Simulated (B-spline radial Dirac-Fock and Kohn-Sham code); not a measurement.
Cm⁵⁺ ([Rn] 5f5), inside a Watson sphere of charge −5 and radius 1.8 Å that stands in for a crystal. The calculation used the spherical Dirac–Fock density (average of configuration) (a B-spline radial code).

A figure with this caption is to be made: «The X-ray form factor f against sin θ/λ.» What will it show?

f starts at 91, the number of electrons, falls to half near sin θ/λ = 0.76 Å⁻¹, and is 56.7 at sin θ/λ = 0.52 Å⁻¹ and 39.2 at sin θ/λ = 0.94 Å⁻¹. The initial fall is set by Σ⟨r²⟩ = 42.9 bohr².

The computed plot:

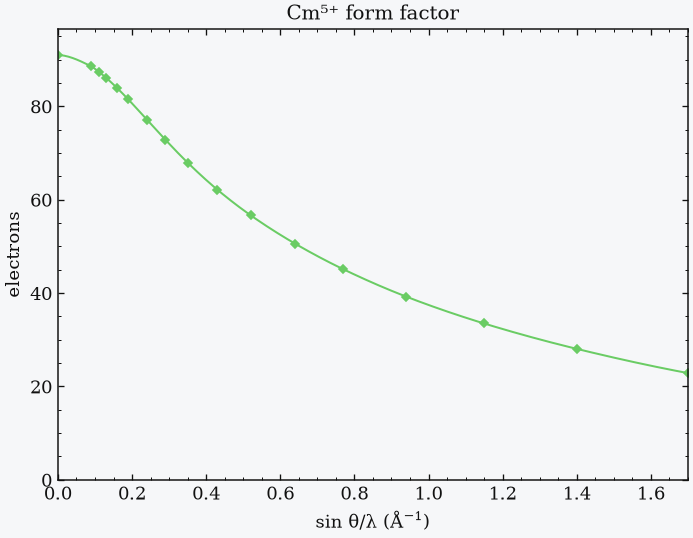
